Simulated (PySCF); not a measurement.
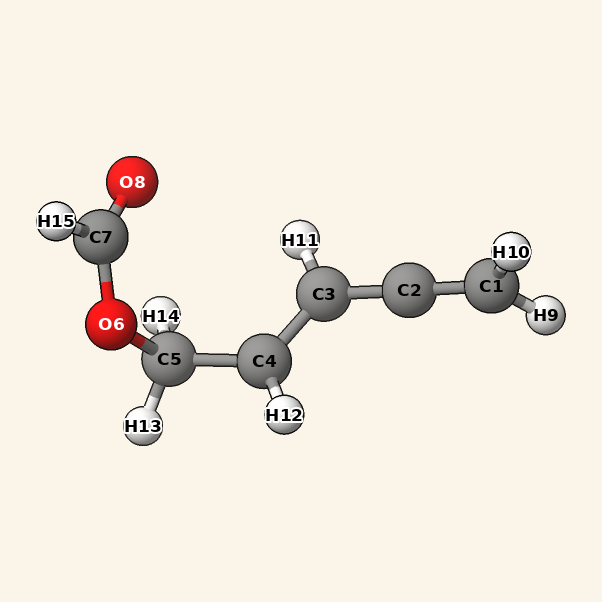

The species is neutral and a spin doublet. Computed geometry: GFN2-xTB optimisation. No frequency run is at hand to confirm it as a minimum. Computed with UKS B3LYP, pcH-1 on C H O, non-relativistic (PySCF 2.14.0). Fermi-contact and spin-dipolar terms alone, no spin-orbit part.

Which nucleus has the largest dipolar (anisotropic) hyperfine coupling?

13C at C4: principal values −54.4, −53.2, 107.6 MHz.

List the isotropic and dipolar parts for the nuclei with the largest dipolar parts, one of each equivalent set.

| atom | isotope | a_iso (MHz) | dipolar part (MHz) |
| --- | --- | --- | --- |
| C4 | 13C | 63.5 | −54.4, −53.2, 107.6 |
| C2 | 13C | 47.9 | −50.6, −38.4, 89.0 |
| C3 | 13C | −47.8 | −25.4, 9.7, 15.7 |
| H12 | 1H | −42.1 | −22.8, −2.1, 24.9 |
| O6 | 17O | −34.6 | −14.1, 6.8, 7.3 |
| C1 | 13C | −38.2 | −9.3, 2.4, 6.9 |
| H13 | 1H | 22.0 | −4.4, −2.3, 6.7 |
| H14 | 1H | 6.4 | −3.9, −2.6, 6.5 |

Timing: the PySCF run behind this (15 atoms in its input) took 63 s of wall time on one thread of Arm Neoverse V1, with a peak memory of 0.97 GiB. The host was shared with other jobs, which can slow a run.
